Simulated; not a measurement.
## Single-point calculation, with input and output: CH₄GaNO

System: CH₄GaNO, multiplicity 2, SMILES N=[C](O)[GaH2].
Method: UKS revPBE-d4/aug-cc-pVDZ.

The geometry comes from this level: PBE0-D4/def2-TZVP.

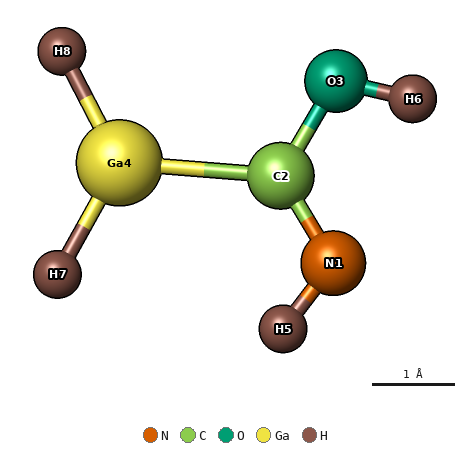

*The structure (ball-and-stick view, seen on its broad side; atoms are numbered from 1 in the order of the input). Sticks mark near contacts.*

Bond lengths as drawn: C–Ga 2.00 Å, C–N 1.27 Å, C–O 1.35 Å, Ga–H 1.56 to 1.57 Å, H–N 1.02 Å and H–O 0.97 Å.

**Input**
```yaml
crystal:
  periodic: [false, false, false]
  atoms:
    - {symbol: N, position_ang: [0.188800, 1.472726, -0.593802]}
    - {symbol: C, position_ang: [0.221604, 0.476545, 0.189874]}
    - {symbol: O, position_ang: [0.777084, 0.626450, 1.408728]}
    - {symbol: Ga, position_ang: [-0.485712, -1.351344, -0.199834]}
    - {symbol: H, position_ang: [-0.250661, 1.238721, -1.478763]}
    - {symbol: H, position_ang: [1.075494, 1.549357, 1.466300]}
    - {symbol: H, position_ang: [-1.116568, -1.494621, -1.628904]}
    - {symbol: H, position_ang: [-0.410031, -2.517825, 0.836390]}
basis:
  gaussian: {orbitals: aug-cc-pVDZ, fitting: {mean_field: def2-universal-jkfit}}
magnetization: {spin_polarized: true, initial_magnetization: 1}
hamiltonian: {xc: {name: revPBE}, dispersion: d4}
```

Run on 2 threads of Arm Neoverse V1, 23 GiB of memory available, shared host.

Launch command:
```bash
dft run in.yaml --threads 2 --pin off --events-out ev --progress --plain --max-ram 4352MiB
```

**Output**
```
Error: a molecule whose nuclei and cores have a total charge of 56 cannot have a net charge of 0 together with 1 unpaired electrons
```

**Outcome**

```csv
quantity,value
outcome,refused by the program
```

The input was spoiled on purpose: the charge and multiplicity don't fit the number of electrons. The program refused the input: “a molecule whose nuclei and cores have a total charge of 56 cannot have a net charge of 0 together with 1 unpaired electrons”

Timing: the run behind this (8 atoms in its input) lasted 0.05 s of wall time on 2 threads of Arm Neoverse V1. The machine was shared, and the program was a development build.
